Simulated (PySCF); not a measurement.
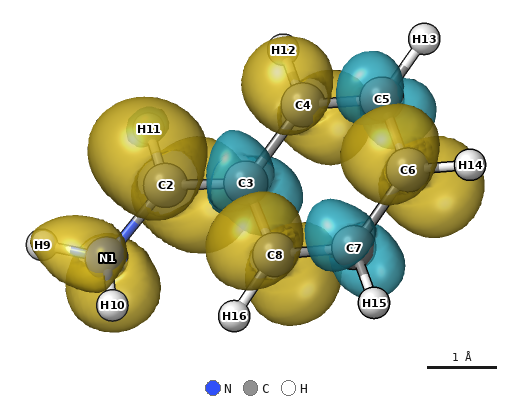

Figure 1: C7H8N (SMILES N[CH]c1ccccc1) (doublet). Isosurfaces of the spin density at +0.015 (yellow) and −0.015 e/Å³ (cyan), seen at a tilt.

Geometry: GFN2-xTB.

Method: UKS B3LYP, pcH-1 on C H N, non-relativistic, mean-field spin-orbit, GIAO (PySCF 2.14.0, density-fitted response routines).

```yaml
atoms:
  - { symbol: N, position_ang: [2.7736, -0.1979, -0.5959] }
  - { symbol: C, position_ang: [1.6635, -0.8754, -0.1484] }
  - { symbol: C, position_ang: [0.3844, -0.3370, -0.0344] }
  - { symbol: C, position_ang: [-0.6900, -1.1712, 0.3767] }
  - { symbol: C, position_ang: [-1.9594, -0.6758, 0.5273] }
  - { symbol: C, position_ang: [-2.2314, 0.6675, 0.2811] }
  - { symbol: C, position_ang: [-1.2005, 1.5048, -0.1312] }
  - { symbol: C, position_ang: [0.0761, 1.0258, -0.2911] }
  - { symbol: H, position_ang: [3.6711, -0.5695, -0.3305] }
  - { symbol: H, position_ang: [2.7148, 0.8081, -0.5884] }
  - { symbol: H, position_ang: [1.8182, -1.9239, 0.0548] }
  - { symbol: H, position_ang: [-0.4856, -2.2147, 0.5701] }
  - { symbol: H, position_ang: [-2.7583, -1.3335, 0.8398] }
  - { symbol: H, position_ang: [-3.2307, 1.0544, 0.4082] }
  - { symbol: H, position_ang: [-1.4077, 2.5478, -0.3279] }
  - { symbol: H, position_ang: [0.8544, 1.6993, -0.6215] }
```

Question: Describe the spin distribution.

Answer: The unpaired spin (1 electron) lies mostly on C2 (about 0.4), N1 (about 0.2), C6 (about 0.2), C8 (about 0.1) and C4 (about 0.1), in electrons by Hirshfeld's partition.

Cost: the PySCF run behind this (16 atoms in its input) took 64 s of wall time on one thread of Arm Neoverse V2, with a peak memory of 0.97 GiB. The host was shared, so the time is rough.
